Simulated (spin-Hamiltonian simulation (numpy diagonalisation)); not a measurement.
# EPR spectrum of Rh²⁺

The curve is the simulated first-derivative EPR signal of Rh²⁺ in a powder at 9.3 GHz. The parameters are chosen ones, not those of a real sample.

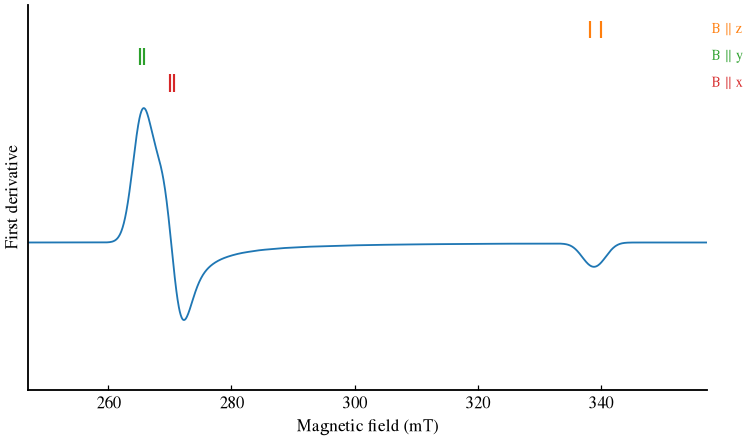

Parameters: spin S = 1/2; g = 2.4576, 2.5033 and 1.9595 along x, y and z; A⊥(¹⁰³Rh) = −23.8 MHz and A∥(¹⁰³Rh) = −49.5 MHz; line width 3 mT from peak to peak.

The marks above the curve show where single crystallites absorb with the field along the named axis, the nucleus included. The signal is spread out because g depends on direction. It starts near 265.4 mT, where crystallites with the axis of largest g (2.5033) along the field absorb, and ends near 339.1 mT (g = 1.9595). The two hyperfine lines of ¹⁰³Rh lie 1.8 mT apart at most, less than the line width of 3 mT, so they aren't resolved.
